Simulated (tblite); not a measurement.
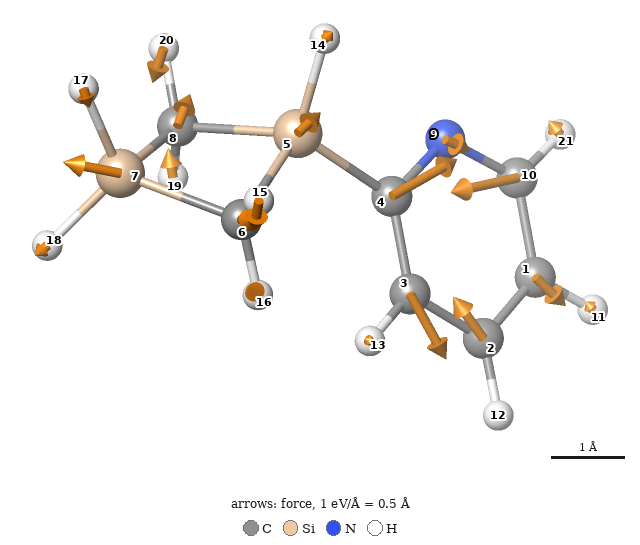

Starting geometry of C7H11NSi2 with the computed forces as orange arrows. A ball-and-stick model, seen at a tilt.

Theory: tblite, GFN2-xTB geometry optimisation, gas phase. 

What follows when this structure is relaxed?

Answer. It isn't relaxed: the largest force vector, on C4, is 2.54 eV/Å. The final displacements have little in common with the starting forces (cosine between the two patterns 0.06). The atom that moves furthest after the best rigid fit is H18 (1.30 Å). By element the largest moves are H 1.30 Å, C 0.64 Å, N 0.54 Å, Si 0.48 Å. Some distances before and after: C6–Si7 1.873 → 1.918 Å, C4–Si5 1.844 → 1.889 Å, N9–C10 1.357 → 1.320 Å, Si5–C8 1.892 → 1.925 Å. Bond angles that change, for instance: H19–C8–H20 116.2° → 106.5°, H15–C6–H16 114.3° → 106.4°, N9–C10–H21 122.7° → 115.5°. Among other motions, torsion angles change about C4–Si5 by about 40°. The energy falls by 66.7 kJ/mol in 180 geometry steps. Cost: 1.8 s on 1 thread of Arm Neoverse V2, on a shared host.
